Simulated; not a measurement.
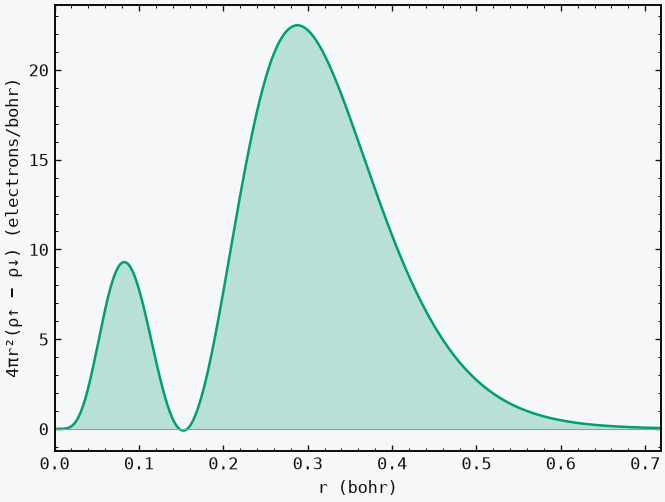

The americium ion Am⁵⁴⁺; electrons: [Kr] 4d5 (high spin). Level of theory: scalar-relativistic Kohn-Sham, SCAN, spin-polarised, spherical densities, finite nucleus. Computed with the in-house radial solver.

```
Z 95
configuration [Kr] 4d5
relativity scalar-relativistic
functional scan,scan
spin polarised
nucleus finite rms 5.9048 fm
c 137.035999084
```

The plot shows the radial spin density.

Q: Describe it and give its main numbers.

Answer: The curve integrates to 5 unpaired electrons, held by 4d (+5). Its largest value, 22.5 electrons/bohr, lies near r = 0.29 bohr. Regions of the opposite sign are negligible.

The run behind this took 0.17 s (wall time) on one thread (processor not recorded).
